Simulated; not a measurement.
# Sensitivity of the G0W0 gap of InSe (GaSe-type monolayer)

A base run on InSe (GaSe-type monolayer), then changed inputs.

Calculated with an electronic-structure code; G0W0 on PBE, plane waves, PAW; PAW set soft_1.

## (1) Set-up

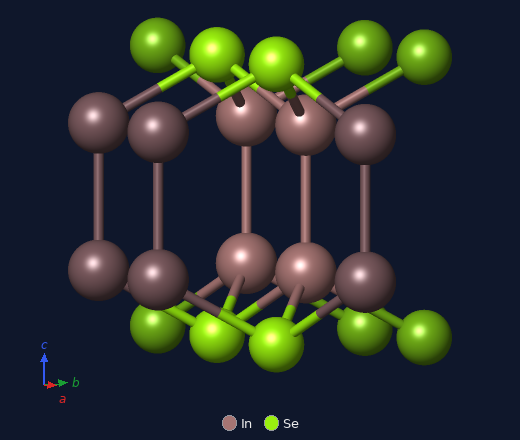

The starting structure, seen from the side, with the c axis up (indium brown, selenium green). 2×1×1 cells are drawn. Some periodic images of atoms are drawn too.

The cell holds 4 atoms: 2 In and 2 Se. Its edges and angles: a = 4.085 Å, b = 4.085 Å, c = 33.900 Å, α = 90.0°, β = 90.0°, γ = 120.0°. Vacuum lies along c.

The structure was relaxed with PBE. The runs that relaxed it are not among those shown. The Coulomb interaction is cut off across the vacuum.

## (2) The base run: 6×6×1 mesh, 596 empty bands, screening to 66 eV, PAW set soft_1 files

Now the one-shot GW correction: screening in the RPA, then the self-energy of the levels asked for. This step takes PAW set soft_1 files.

Contents of input.yaml:

```yaml
crystal:
  lattice:
    - [4.0850824946, 0.0, 0.0]
    - [-2.0425412473, 3.5377852169, 0.0]
    - [0.0, 0.0, 33.9]
  atoms:
    - { symbol: In, position: [0.3333333333, 0.6666666667, 0.5416640231] }
    - { symbol: In, position: [0.3333333333, 0.6666666667, 0.4583359769] }
    - { symbol: Se, position: [0.6666666667, 0.3333333333, 0.5792476099] }
    - { symbol: Se, position: [0.6666666667, 0.3333333333, 0.4207523901] }
  periodic: [true, true, false]
kpoints:
  mp_grid: { grid: [6, 6, 1] }
hamiltonian:
  xc: pbe
  pseudopotentials: { kind: paw, paw: { folder: soft_1 } }
scf:
  occupations: { method: fixed }
gw:
  n_empty_bands: 596
  ecut_chi: 66.0
  qp_bands: [v2, c2]
  qp_kpoints: band_edges
  screening: { model: contour_deformation }
```

Started as:

```sh
> dft run input.yaml --threads 2 --pin off --max-ram 73728MiB --backend cuda --events-out ev --progress --plain --runs-dir out --devices 1 --max-vram 13GiB
```

Numbers of over 12 decimals in the logs are rounded to 6 here.

What it wrote:

```text
GPUs: using 1 of 1 available (devices: 1).
Engine: dft, x86_64-unknown-linux-gnu
Pseudopotentials: kind: paw
Pseudopotential: In, paw, valence charge 13, recommended cutoff 420 eV (normal), soft_1/In.paw
Pseudopotential: Se, paw, valence charge 16, recommended cutoff 420 eV (normal), soft_1/Se.paw
Functional definition: PBE
  parameter kappa = 0.804
  parameter beta = 0.066725
  exchange = pbe_x(kappa = kappa, mu = beta*pi^2/3)
  correlation = pbe_c(beta = beta)
device memory: the entry about to start is reckoned to put 3.1 GiB on a device that reports 40.4 GiB free (of which the cap on the GPU budget leaves the run 13.0 GiB)
GPU FFT provider: cuFFT
GPU libraries: cuBLAS 13.8.2, cuFFT 12.4.0, cuSOLVER 12.3.4
Crystal: 4 atoms, lattice volume = 489.928 Å³
Basis set: ecut = 420 eV, 9533 PW (Γ)
Bands: 35, of which v1, the nominal top of the filled ones, is band 29 counted from 1 (28 counted from 0)
Symmetry: 12 space group operations
Space group: P-6m2 (ITA 187), of the structure as read, at distance tolerance 7.9e-5 Å
k-points: 7 of 36 (time reversal used)
Non-local potential: In, projectors of the file, l = 0: 2, l = 1: 2, l = 2: 2, l = 3: 1
Non-local potential: Se, projectors of the file, l = 0: 2, l = 1: 2, l = 2: 3, l = 3: 1
PAW form: soft (Blöchl's): semilocal exchange-correlation on the pseudo side does not see the compensation charge
PAW one-centre angular grid: In, 590 points (default); XC on 64 Gauss nodes
PAW one-centre angular grid: Se, 590 points (default); XC on 64 Gauss nodes
Initial density: superposition of atomic densities (neutral atoms: chi_scale 0, normalization atom)
Initial wavefunctions: pseudopotential atomic-orbital guess
GPU buffer pool allocated for 216000 grid points (all kernels)
GPU transforms: local potential and band sums: pruned to the plane-wave sphere, on 27×27×225
Functional: x = pbe(κ = 0.804, μ = 0.219515), c = pbe(β = 0.066725)
SCF iter   1: F=—  HF=-22136.565390 eV  |F-HF|=—  |Δ(HF+E_count)|=         —  Δρ=1.43e-2  dr2=2.03e0  ethr=3.10e-3  ⟨swp⟩=6.6  Hψ=988  notcnv=0  defer=28
preconditioner: auto → Resta (q_TF=auto, 1.912 Å⁻¹)  ε∞=1.6  [insulator: Δε(μ)=1.507 eV  Ē_g=13.491 eV  n_scr=62 (ndim 8)  ℏωp=10.3 eV  f_vac=0.731  ε∞_Penn≈1.6  vacuum switching on, ρ_ref=1.3e-2 e/Å³]
SCF iter   2: F=—  HF=-22136.200506 eV  |F-HF|=—  |Δ(HF+E_count)|=   3.65e-1  Δρ=7.73e-3  dr2=7.54e-1  ethr=3.10e-3  ⟨swp⟩=4.6  Hψ=525  notcnv=0  defer=28
SCF iter   3: F=—  HF=-22136.103656 eV  |F-HF|=—  |Δ(HF+E_count)|=   9.69e-2  Δρ=4.37e-3  dr2=1.46e-1  ethr=1.30e-3  ⟨swp⟩=4.6  Hψ=460  notcnv=0  defer=28
SCF iter   4: F=—  HF=-22136.091879 eV  |F-HF|=—  |Δ(HF+E_count)|=   1.18e-2  Δρ=1.89e-3  dr2=2.08e-2  ethr=2.51e-4  ⟨swp⟩=3.3  Hψ=396  notcnv=0  defer=28
[...]
NSCF: frozen V_eff on 7 k-points
G₀W₀ screening: q 1/7
[... further progress lines ...]
SCF converged after 9 iterations
Free energy (F): -22136.091155 eV
Harris-Foulkes:  -22136.091155 eV  (|F-HF|=1.40e-8)
Internal energy: -22136.091155 eV  (E = F + TS)
E sigma→0 (E₀):  -22136.091155 eV
Fermi energy:    -5.936626 eV
--- Per-component energies (eV) ---
  E_band       = -1634.406027
  E_kinetic    = 655.849312
  E_local      = -132205.060910  (includes V_loc(G=0)·N_el)
  E_nonlocal   = -54.302206
  E_hartree    = 65629.033511
  E_xc         = -454.584234
  E_vxc        = -357.409993  (∫ρ·V_xc dr)
  E_paw        = -12679.307049  (= ΣΔE_a)
  E_vpaw       = -931.556055  (= ΣTr[D̂ρ^β])
  E_aug_tail   = -0.000463  (compensation charges beyond the density's cutoff)
  E_ewald      = 56972.280883
  E_smearing   = -0.000000  (= −TS)
  E_closure    = 0.000000  (closes the sum)
  Σ components = -22136.091155   (vs F -22136.091155, Δ=0.00e0)
--- Band table (eV; the first three rows and the last of 7) ---
  k-point 0: bands = [... 25 lower, -6.5272, -6.4548, -6.4548, -6.0022, -4.5363, -3.3182, -1.0597 (-1.0597°), -1.0597 (-1.0597°), ... 2 higher]
  k-point 1: bands = [... 25 lower, -7.3896, -6.8175, -6.7128, -5.9366, -3.6258, -2.6144, -1.7300, -0.8432 (-0.8432°), ... 2 higher]
  k-point 2: bands = [... 25 lower, -7.6217, -7.3054, -7.1535, -6.2953, -3.4872, -3.4838, -1.4713, -1.2384, ... 2 higher]
  k-point 6: bands = [... 25 lower, -8.6751, -7.6550, -7.2109, -7.0088, -3.3397, -2.9848, -1.9244, -0.8829, ... 2 higher]
  ° read free of the cell's end (the report's vacuum.weakly_bound_levels)
--- G₀W₀: contour deformation, 7 samples at zero and on the imaginary axis and 2 off it, 36 q-points, 596 empty bands' worth ---
  eigenvalues of the whole cell's RPA ε∞ on this k-mesh (on a slab, of 1 + 4πα/V) = 1.2074, 2.7337, 2.7337; static W/v taken at q = 0 is 0.544740
  gw.qp_kpoints: band_edges: 7 of 7 stored k-points solved, in 1 pass; an edge of the gap read off the rows below is read off those points alone
    ik  band        ε_KS         Σx   Σc(E_QP)       V_xc       Z   E_QP_lin       E_QP  E_QP is
     0    28     -6.4548   -17.8006     1.7372   -15.4982  0.7328    -7.0295    -7.0200  root
     0    29     -6.0022   -15.2630     1.2995   -13.3301  0.7389    -6.6470    -6.6355  root
     0    30     -4.5363   -10.0034    -2.6867   -13.2199  0.7689    -4.0010    -4.0065  root
     0    31     -3.3182    -8.0588    -3.3470   -11.9514  0.7715    -2.7711    -2.7727  root
     1    28     -6.7128   -17.5877     1.8143   -15.1820  0.7297    -7.3154    -7.3041  root
     1    29     -5.9366   -15.5411     1.3037   -13.6012  0.7409    -6.5841    -6.5728  root
     1    30     -3.6258   -10.7541    -2.9585   -14.3535  0.7584    -2.9748    -2.9849  root
     1    31     -2.6144    -7.4602    -3.5226   -11.5105  0.7651    -2.0803    -2.0868  root
[...]
6    28     -7.2109   -16.7726     2.2525   -13.8624  0.7015    -7.8885    -7.8686  root
     6    29     -7.0088   -14.7546     1.3261   -12.7056  0.7438    -7.7477    -7.7316  root
     6    30     -3.3397    -6.7876    -3.0560   -10.1730  0.7707    -3.0076    -3.0102  root
     6    31     -2.9848   -10.4629    -3.4138   -14.5992  0.7562    -2.2472    -2.2624  root
```

Run time: 47 s. Hardware: 1 × NVIDIA H100 80GB HBM3 (shared by 6 runs) with 2 threads of AMD EPYC 7R13 (Zen 3), shared host; peak memory 2.5 GiB.

The column dr2 measures how far the density is from self-consistency, as an energy; F and HF (Harris–Foulkes) agree once it is small.

Numbers from this step:

| Item | Value |
| --- | --- |
| bands summed | 625 |
| plane waves in the screening matrix | 615 |
| q-points in the mesh | 36 |
| G0W0 gap on the mesh | 2.566 eV |
| k of the valence top | 0, 0.1667, 0 |
| k of the conduction bottom | 0, 0, 0 |
| starting gap on the mesh | 1.400 eV |
| Z at the valence top | 0.7409 |
| Z at the conduction bottom | 0.7689 |
| least direct G0W0 gap on the computed points | 2.629 eV |

The gap on the mesh goes from 1.40 eV to 2.57 eV, a correction of +1.17 eV. Between the two edge states, bare exchange in place of the xc potential would open the gap by 5.16 eV, and correlation takes back 3.99 eV.

## (3) Variant: frequency model

input.yaml: that of step 2 with these lines changed.

```diff
@@ -23,2 +23,2 @@
   qp_kpoints: band_edges
-  screening: { model: contour_deformation }
+  screening: { model: godby_needs }
```

What it wrote:

```text
GPUs: using 1 of 1 available (devices: 1).
[...]
GPU FFT provider: cuFFT
GPU libraries: cuBLAS 13.8.2, cuFFT 12.4.0, cuSOLVER 12.3.4
Crystal: 4 atoms, lattice volume = 489.928 Å³
Basis set: ecut = 420 eV, 9533 PW (Γ)
Bands: 35, of which v1, the nominal top of the filled ones, is band 29 counted from 1 (28 counted from 0)
[... 1 set-up line as in the run before ...]
[...]
k-points: 7 of 36 (time reversal used)
[...]
GPU buffer pool allocated for 216000 grid points (all kernels)
[...]
SCF iter   1: F=—  HF=-22136.565390 eV  |F-HF|=—  |Δ(HF+E_count)|=         —  Δρ=1.43e-2  dr2=2.03e0  ethr=3.10e-3  ⟨swp⟩=6.6  Hψ=988  notcnv=0  defer=28
[...]
SCF iter   9: F=-22136.091155 eV  HF=-22136.091155 eV  |F-HF|=1.40e-8  |Δ(HF+E_count)|=   4.31e-7  Δρ=2.97e-6  dr2=2.90e-8  ethr=1.72e-10  ⟨swp⟩=18.0  Hψ=1602  notcnv=0
SCF 1 converged in 9 iterations: F = -22136.091155 eV  dr2 = 2.90e-8
[...]
NSCF: frozen V_eff on 7 k-points
[...]
G₀W₀ screening: q 1/7
[... further progress lines ...]
SCF converged after 9 iterations
Free energy (F): -22136.091155 eV
[...]
Internal energy: -22136.091155 eV  (E = F + TS)
E sigma→0 (E₀):  -22136.091155 eV
Fermi energy:    -5.936626 eV
[...]
--- Band table (eV; the first three rows and the last of 7) ---
  k-point 0: bands = [... 25 lower, -6.5272, -6.4548, -6.4548, -6.0022, -4.5363, -3.3182, -1.0597 (-1.0597°), -1.0597 (-1.0597°), ... 2 higher]
  k-point 1: bands = [... 25 lower, -7.3896, -6.8175, -6.7128, -5.9366, -3.6258, -2.6144, -1.7300, -0.8432 (-0.8432°), ... 2 higher]
  k-point 2: bands = [... 25 lower, -7.6217, -7.3054, -7.1535, -6.2953, -3.4872, -3.4838, -1.4713, -1.2384, ... 2 higher]
  k-point 6: bands = [... 25 lower, -8.6751, -7.6550, -7.2109, -7.0088, -3.3397, -2.9848, -1.9244, -0.8829, ... 2 higher]
  ° read free of the cell's end (the report's vacuum.weakly_bound_levels)
--- G₀W₀: ω_p = 26.7500 eV, 36 q-points, 596 empty bands' worth ---
[...]
GN-PPA: 5831964/12856881 pairs with Re ω̃² < 0 across q-mesh
[...]
0    28     -6.4548   -17.8006     1.7074   -15.4982  0.7766    -7.0533    -7.0498  root
     0    29     -6.0022   -15.2630     1.2414   -13.3301  0.7870    -6.7013    -6.6937  root
     0    30     -4.5363   -10.0034    -2.6401   -13.2199  0.8024    -3.9580    -3.9598  root
     0    31     -3.3182    -8.0588    -3.3516   -11.9514  0.8096    -2.7756    -2.7772  root
     1    28     -6.7128   -17.5877     1.7719   -15.1820  0.7760    -7.3506    -7.3465  root
     1    29     -5.9366   -15.5411     1.2434   -13.6012  0.7880    -6.6395    -6.6331  root
     1    30     -3.6258   -10.7541    -2.8861   -14.3535  0.7948    -2.9076    -2.9125  root
     1    31     -2.6144    -7.4602    -3.5159   -11.5105  0.8051    -2.0774    -2.0801  root
[...]
6    28     -7.2109   -16.7726     2.1473   -13.8624  0.7710    -7.9816    -7.9738  root
     6    29     -7.0088   -14.7546     1.2224   -12.7056  0.7893    -7.8459    -7.8353  root
     6    30     -3.3397    -6.7876    -3.0818   -10.1730  0.8118    -3.0352    -3.0360  root
     6    31     -2.9848   -10.4629    -3.3302   -14.5992  0.7956    -2.1669    -2.1788  root
```

Elapsed: 46 s, on 1 × NVIDIA H100 80GB HBM3 (shared by 6 runs) with 2 threads; peak memory 3.3 GiB; 70 s of CPU time.

The G0W0 gap on the mesh is 2.673 eV.

Against the base:

```
        setting                 base       variant
frequency model  contour deformation  plasmon pole
```

```
                                    quantity  variant   base
                    starting gap on the mesh    1.400  1.400
                        G0W0 gap on the mesh    2.673  2.566
least direct G0W0 gap on the computed points    2.734  2.629
                        Z at the valence top    0.788  0.741
                  Z at the conduction bottom    0.802  0.769
```

## (4) Summary of results

| Property | Result |
| --- | --- |
| base | 2.57 eV, 47 s |
| frequency model | 2.67 eV, 46 s |

**Reading.** Frequency model: the gap moves by +0.11 eV. All runs here use a coarse mesh and modest cutoffs; they test settings and are not final values. The mesh in the plane is coarse for a sheet; gap and any exciton binding can still move on denser ones. The many-body steps are scalar-relativistic: spin-orbit coupling is not in them.

[Paths, hosts, dates, memory and timing lines, banners, echoed tables and standing remarks are left out of the program output.]

[Logs are printed without paths, hosts, clocks, repeated set-up lines and the standing remarks that a program may print on its own settings, such as how far it seeks lower states.]

[Runs of the session that timed out or met a known fault of the program may be left out.]

[Cells called generated may have been cut or substituted from an entry of the Crystallography Open Database or the Materials Project.]

[Hosts, paths, dates, database ids (printed as entryN), source tags and the programs' standing remarks are cut or masked in the printed files.]
